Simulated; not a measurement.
# Geometry relaxation of ZnHg3 (part 1 of 2)

- system: ZnHg3 (P1, 8 atoms in the cell)
- method: DFT PBE, scalar-relativistic, plane waves, PAW

The structure was made by swapping elements on the sites of another compound; it need not be a known phase. The run did not end well. It belongs to a series of runs on one base structure; here: the structure that the rattled A15 type (Pm-3n, No. 223) fell into.

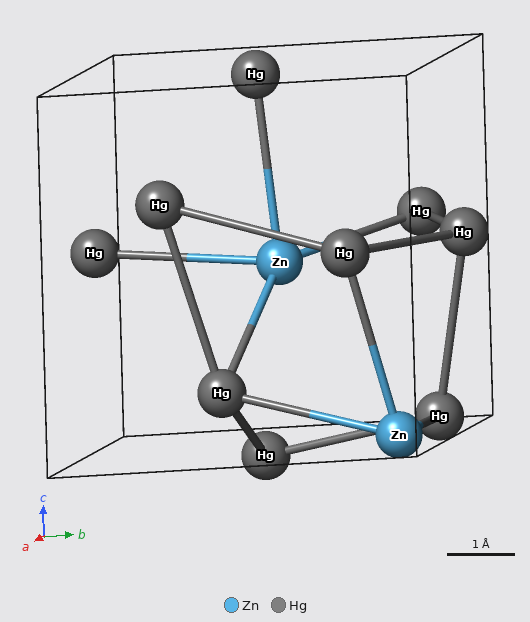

*The structure as given in the input (ball-and-stick view of the cell of the calculation, seen slightly off an axis).*

Input
```yaml
crystal:
  lattice:
    - [5.714073736, 0.0, 0.0]
    - [0.7689799077, 5.8787953658, 0.0]
    - [0.7792270286, 0.5490883445, 5.8560684876]
  atoms:
    - { symbol: Zn, position: [0.940155297, 0.9414815485, 0.0546090221] }
    - { symbol: Zn, position: [0.4367733542, 0.5256651953, 0.4773233858] }
    - { symbol: Hg, position: [0.882223761, 0.4534266502, 0.1843859549] }
    - { symbol: Hg, position: [0.3959985576, 0.4660257177, 0.9674320329] }
    - { symbol: Hg, position: [0.4403157769, 0.9478364612, 0.0488791024] }
    - { symbol: Hg, position: [0.476666588, 0.0353144776, 0.5310122374] }
    - { symbol: Hg, position: [0.9907495733, 0.8196381133, 0.5436825379] }
    - { symbol: Hg, position: [0.9371170921, 0.3106118363, 0.6926757266] }
basis:
  ecutwfc: 420
kpoints:
  mp_grid: { grid: [8, 6, 6] }
hamiltonian:
  xc: pbe
scf:
  occupations: { method: gaussian, width: 0.1 }
output:
  forces: true
  stress: true
  eigenvalues: true
relax:
  adjacent_minimum: "off"
  f_tol: 0.01
  max_steps: 80
  cell: { stress_tol: 0.05 }
```

Run as:
```bash
dft run input.yaml --threads 1 --pin off --max-ram 2560MiB --backend cpu --events-out ev --progress --plain --runs-dir out
```

The program's output
```
Engine: dft, x86_64-unknown-linux-gnu
Pseudopotentials: kind: paw
Pseudopotential: Zn, paw, valence charge 12, recommended cutoff 420 eV (normal), Zn.paw
Pseudopotential: Hg, paw, valence charge 20, recommended cutoff 420 eV (normal), Hg.paw
Functional definition: PBE
  parameter kappa = 0.804
  parameter beta = 0.06672455060314922
  exchange = pbe_x(kappa = kappa, mu = beta*pi^2/3)
  correlation = pbe_c(beta = beta)
Crystal: 8 atoms, lattice volume = 196.716 Å³
Basis set: ecut = 420 eV, 3847 PW (Γ), exchange–correlation on 80×80×80 points (8 copies of the dense FFT grid, shifted against one another)
Bands: 87, of which v1, the nominal top of the filled ones, is band 72 counted from 1 (71 counted from 0)
Symmetry: 1 space group operations
Space group: P1 (ITA 1), of the structure as read, at distance tolerance 5.8e-5 Å
k-points: 148 of 288 (time reversal used)
Non-local potential: Zn, projectors of the file, l = 0: 2, l = 1: 2, l = 2: 3, l = 3: 1
Non-local potential: Hg, projectors of the file, l = 0: 3, l = 1: 2, l = 2: 2, l = 3: 1
PAW form: soft (Blöchl's): semilocal exchange-correlation on the pseudo side does not see the compensation charge
PAW one-centre angular grid: Zn, 590 points (default); XC on 64 Gauss nodes
PAW one-centre angular grid: Hg, 590 points (default); XC on 64 Gauss nodes
Initial density: superposition of atomic densities (neutral atoms: chi_scale 0, normalization atom), corrected by the library's trained network
Initial wavefunctions: pseudopotential atomic-orbital guess
Functional: x = pbe(κ = 0.804, μ = 0.2195149727645171), c = pbe(β = 0.06672455060314922)
SCF iter   1: F=—  HF=-89518.025428 eV  |F-HF|=—  |Δ(HF+E_count)|=         —  Δρ=1.15e-3  dr2=2.94e-3  ethr=1.77e-3  ⟨swp⟩=5.6  Hψ=43500  notcnv=0  defer=243
preconditioner: auto → Kerker (q_TF=auto, 2.590 Å⁻¹)  [metal: Δε(μ)=0.014 eV  Ē_g=10.697 eV  σ=0.100 eV  W_gap=0.08  n_scr=60 (ndim 8)  ℏωp=25.9 eV  f_vac=0.008  D(μ)=3.06/eV (n_scr^D=20)]
SCF iter   2: F=—  HF=-89518.029326 eV  |F-HF|=—  |Δ(HF+E_count)|=   3.90e-3  Δρ=6.69e-4  dr2=1.05e-3  ethr=2.04e-6  ⟨swp⟩=2.5  Hψ=24158  notcnv=0  defer=340
SCF iter   3: F=—  HF=-89518.029512 eV  |F-HF|=—  |Δ(HF+E_count)|=   1.86e-4  Δρ=4.11e-4  dr2=3.79e-4  ethr=7.29e-7  ⟨swp⟩=2.0  Hψ=18865  notcnv=0  defer=340
SCF iter   4: F=—  HF=-89518.029392 eV  |F-HF|=—  |Δ(HF+E_count)|=   1.20e-4  Δρ=1.31e-4  dr2=5.31e-5  ethr=2.63e-7  ⟨swp⟩=2.0  Hψ=18826  notcnv=0  defer=340
SCF iter   5: F=—  HF=-89518.029396 eV  |F-HF|=—  |Δ(HF+E_count)|=   4.39e-6  Δρ=5.23e-5  dr2=8.82e-6  ethr=3.69e-8  ⟨swp⟩=2.2  Hψ=18148  notcnv=0  defer=340
SCF iter   6: F=—  HF=-89518.029398 eV  |F-HF|=—  |Δ(HF+E_count)|=   1.66e-6  Δρ=1.55e-5  dr2=9.32e-7  ethr=6.12e-9  ⟨swp⟩=2.4  Hψ=18962  notcnv=0  defer=340
SCF iter   7: F=—  HF=-89518.029398 eV  |F-HF|=—  |Δ(HF+E_count)|=   2.18e-7  Δρ=7.04e-6  dr2=1.59e-7  ethr=6.47e-10  ⟨swp⟩=2.0  Hψ=18515  notcnv=0  defer=340
SCF iter   8: F=-89518.029398 eV  HF=-89518.029398 eV  |F-HF|=1.17e-7  |Δ(HF+E_count)|=   4.23e-8  Δρ=6.74e-6  dr2=6.33e-8  ethr=6.94e-11  ⟨swp⟩=9.8  Hψ=59655  notcnv=0
SCF 1 converged in 8 iterations: F = -89518.029398 eV  dr2 = 6.33e-8
  greatest PAW one-centre occupation: 1.000 electrons in one spin orbital (limit 2), on the Hg atom at site 4 (counted from 0), in its partial waves of l = 0
relax step   1: F+E_penalty+E_count = -89518.02939814 eV  Δ(F+E_penalty+E_count) = +0.000e0 eV  max|allowed force component| = 3.618e-2 eV/Å  Δτ_max = 0.0000 Å  P = +0.305 GPa  Ω = 196.716 Å³  (8 SCF iters, dr2 threshold 1.00e-7 eV, accepted)
Crystal: 8 atoms, lattice volume = 198.454 Å³
Basis set: ecut = 420 eV, 3867 PW (Γ), exchange–correlation on 80×80×80 points (8 copies of the dense FFT grid, shifted against one another)
Initial density: handed on by an earlier stage of this run
Initial wavefunctions: those handed on with the density
iter 1 solved again at ethr=7.43e-7 eV; its pass at ethr=3.10e-3 eV (dr2=1.07e-3 eV) is discarded
SCF iter   1: F=—  HF=-89518.041131 eV  |F-HF|=—  |Δ(HF+E_count)|=         —  Δρ=6.51e-4  dr2=1.17e-3  ethr=7.43e-7  ⟨swp⟩=2.9  Hψ=62921  notcnv=0
preconditioner: auto → Kerker (q_TF=auto, 2.586 Å⁻¹)  [metal: Δε(μ)=0.005 eV  Ē_g=10.649 eV  σ=0.100 eV  W_gap=0.03  n_scr=58 (ndim 8)  ℏωp=25.8 eV  f_vac=0.008  D(μ)=3.11/eV (n_scr^D=20)]
SCF iter   2: F=—  HF=-89518.040947 eV  |F-HF|=—  |Δ(HF+E_count)|=   1.84e-4  Δρ=3.67e-4  dr2=4.19e-4  ethr=7.43e-7  ⟨swp⟩=1.0  Hψ=12876  notcnv=0
SCF iter   3: F=—  HF=-89518.040888 eV  |F-HF|=—  |Δ(HF+E_count)|=   5.87e-5  Δρ=1.42e-4  dr2=3.93e-5  ethr=2.91e-7  ⟨swp⟩=2.0  Hψ=19918  notcnv=0
SCF iter   4: F=—  HF=-89518.040881 eV  |F-HF|=—  |Δ(HF+E_count)|=   7.49e-6  Δρ=8.75e-5  dr2=1.36e-5  ethr=2.73e-8  ⟨swp⟩=2.0  Hψ=19993  notcnv=0
SCF iter   5: F=—  HF=-89518.040878 eV  |F-HF|=—  |Δ(HF+E_count)|=   3.08e-6  Δρ=3.85e-5  dr2=4.13e-6  ethr=9.45e-9  ⟨swp⟩=2.0  Hψ=17177  notcnv=0
SCF iter   6: F=-89518.040877 eV  HF=-89518.040877 eV  |F-HF|=2.66e-7  |Δ(HF+E_count)|=   6.53e-7  Δρ=9.03e-6  dr2=4.29e-7  ethr=5.56e-10  ⟨swp⟩=3.6  Hψ=52358  notcnv=0
SCF 2 converged in 6 iterations: F = -89518.040877 eV  dr2 = 4.29e-7
relax step   2: F+E_penalty+E_count = -89518.04087678 eV  Δ(F+E_penalty+E_count) = -1.148e-2 eV  max|allowed force component| = 2.667e-2 eV/Å  Δτ_max = 0.0119 Å  P = +0.056 GPa  Ω = 198.454 Å³  energy of the carried Pulay correction = -5.565e-4 eV  (6 SCF iters, dr2 threshold 8.00e-7 eV, accepted)
Crystal: 8 atoms, lattice volume = 199.971 Å³
Basis set: ecut = 420 eV, 3911 PW (Γ), exchange–correlation on 80×80×80 points (8 copies of the dense FFT grid, shifted against one another)
iter 1 solved again at ethr=5.01e-6 eV; its pass at ethr=3.10e-3 eV (dr2=7.21e-3 eV) is discarded
SCF iter   1: F=—  HF=-89518.075041 eV  |F-HF|=—  |Δ(HF+E_count)|=         —  Δρ=1.95e-3  dr2=6.71e-3  ethr=5.01e-6  ⟨swp⟩=3.0  Hψ=80985  notcnv=0
preconditioner: auto → Kerker (q_TF=auto, 2.583 Å⁻¹)  [metal: Δε(μ)=0.003 eV  Ē_g=10.609 eV  σ=0.100 eV  W_gap=0.02  n_scr=54 (ndim 8)  ℏωp=25.7 eV  f_vac=0.007  D(μ)=2.83/eV (n_scr^D=16)]
SCF iter   2: F=—  HF=-89518.074551 eV  |F-HF|=—  |Δ(HF+E_count)|=   4.89e-4  Δρ=1.19e-3  dr2=2.79e-3  ethr=4.66e-6  ⟨swp⟩=1.0  Hψ=12876  notcnv=0
SCF iter   3: F=—  HF=-89518.074698 eV  |F-HF|=—  |Δ(HF+E_count)|=   1.47e-4  Δρ=4.20e-4  dr2=2.39e-4  ethr=1.94e-6  ⟨swp⟩=2.0  Hψ=19994  notcnv=0
SCF iter   4: F=—  HF=-89518.074580 eV  |F-HF|=—  |Δ(HF+E_count)|=   1.18e-4  Δρ=2.11e-4  dr2=7.84e-5  ethr=1.66e-7  ⟨swp⟩=2.7  Hψ=21161  notcnv=0
SCF iter   5: F=—  HF=-89518.074584 eV  |F-HF|=—  |Δ(HF+E_count)|=   3.79e-6  Δρ=8.25e-5  dr2=2.05e-5  ethr=5.45e-8  ⟨swp⟩=2.0  Hψ=21371  notcnv=0
SCF iter   6: F=—  HF=-89518.074580 eV  |F-HF|=—  |Δ(HF+E_count)|=   3.79e-6  Δρ=2.40e-5  dr2=2.22e-6  ethr=1.42e-8  ⟨swp⟩=2.1  Hψ=22552  notcnv=0
SCF iter   7: F=-89518.074579 eV  HF=-89518.074580 eV  |F-HF|=5.96e-7  |Δ(HF+E_count)|=   2.80e-8  Δρ=1.66e-5  dr2=4.93e-7  ethr=4.94e-10  ⟨swp⟩=7.2  Hψ=67670  notcnv=0
SCF 3 converged in 7 iterations: F = -89518.074579 eV  dr2 = 4.93e-7
relax step   3: F+E_penalty+E_count = -89518.07457916 eV  Δ(F+E_penalty+E_count) = -3.370e-2 eV  max|allowed force component| = 5.510e-2 eV/Å  Δτ_max = 0.0318 Å  P = -0.181 GPa  Ω = 199.971 Å³  energy of the carried Pulay correction = -1.038e-3 eV  (7 SCF iters, dr2 threshold 7.11e-7 eV, accepted)
Crystal: 8 atoms, lattice volume = 197.730 Å³
Basis set: ecut = 420 eV, 3839 PW (Γ), exchange–correlation on 80×80×80 points (8 copies of the dense FFT grid, shifted against one another)
iter 1 solved again at ethr=5.91e-5 eV; its pass at ethr=3.10e-3 eV (dr2=8.51e-2 eV) is discarded
SCF iter   1: F=—  HF=-89518.108749 eV  |F-HF|=—  |Δ(HF+E_count)|=         —  Δρ=7.08e-3  dr2=8.66e-2  ethr=5.91e-5  ⟨swp⟩=2.5  Hψ=81749  notcnv=0
preconditioner: auto → Kerker (q_TF=auto, 2.588 Å⁻¹)  [metal: Δε(μ)=0.007 eV  Ē_g=10.669 eV  σ=0.100 eV  W_gap=0.04  n_scr=54 (ndim 8)  ℏωp=25.9 eV  f_vac=0.003  D(μ)=2.76/eV (n_scr^D=14)]
SCF iter   2: F=—  HF=-89518.090166 eV  |F-HF|=—  |Δ(HF+E_count)|=   1.86e-2  Δρ=4.07e-3  dr2=3.26e-2  ethr=5.91e-5  ⟨swp⟩=1.0  Hψ=12877  notcnv=0
SCF iter   3: F=—  HF=-89518.085807 eV  |F-HF|=—  |Δ(HF+E_count)|=   4.36e-3  Δρ=1.19e-3  dr2=2.00e-3  ethr=2.27e-5  ⟨swp⟩=2.0  Hψ=22118  notcnv=0
SCF iter   4: F=—  HF=-89518.085135 eV  |F-HF|=—  |Δ(HF+E_count)|=   6.72e-4  Δρ=5.43e-4  dr2=4.06e-4  ethr=1.39e-6  ⟨swp⟩=3.0  Hψ=26193  notcnv=0
```

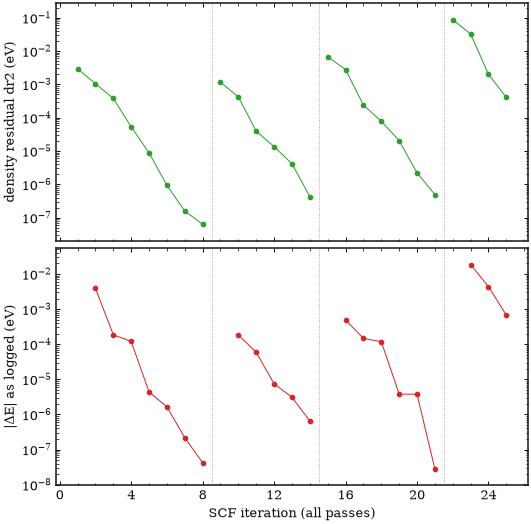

*Convergence of the self-consistent field: density residual dr2 and size of the energy change against the SCF iteration. Dotted lines part the SCF passes that the log prints in full.*

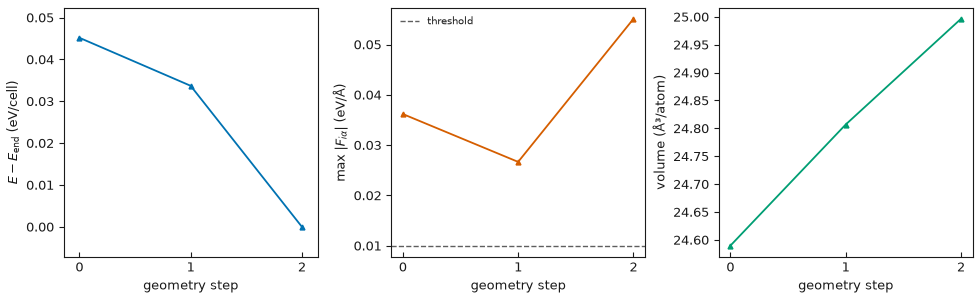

*Progress of the relaxation, step by step (the first geometry is step 0 here and step 1 in the log).*

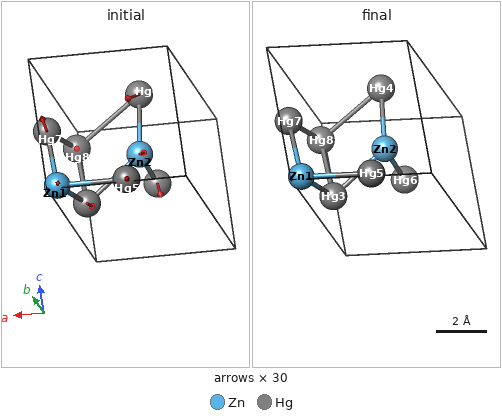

*Before (left) and after (right) the relaxation, at one scale (ball-and-stick view of the cell of the calculation, seen at an oblique angle). The red arrows give the displacements (without the part carried along by the change of the cell), magnified 30 times.*

The run was cut off at its time limit before the relaxation converged, so the last structure is only a point on the way. Over 2 geometry steps the energy falls by 45.2 meV per cell of the calculation. Largest force component: 0.036 eV/Å at the start, 0.055 eV/Å at the end. Pressure: 0.31 GPa at the start and −0.18 GPa at the end. The atom that moves furthest relative to the cell is Hg4 (0.043 Å). By element the largest moves are Hg 0.043 Å, Zn 0.030 Å. The drawn cell changes as follows: a 5.714 → 5.743 Å (+0.5 %), b 5.929 → 6.040 Å (+1.9 %), c 5.933 → 6.041 Å (+1.8 %), α 83.8° → 81.2°, β 82.5° → 78.6°, γ 82.5° → 78.6°; the volume changes by +1.7 %. Among the contacts that change: Hg4–Hg8 3.366 → 3.243 Å, Zn2–Hg3 2.898 → 2.809 Å, Hg3–Hg4 3.201 → 3.289 Å, Hg6–Hg7 3.193 → 3.279 Å. Among the angles that change: Zn1–Hg5–Hg6 77.0° → 72.7°, Hg4–Hg3–Hg8 64.7° → 60.4°, Hg4–Zn2–Hg6 82.2° → 86.2°. The space group stays P1 (No. 1). (Atoms are counted from 1 in the order of the input.)

Cost: the PBE cell relaxation behind this (8 atoms in its input) was stopped at its time limit after 13 min of wall time on one thread of Intel Xeon 6975P-C (Granite Rapids), with a peak memory of 1.7 GiB. The host was shared, and the program was a development build.
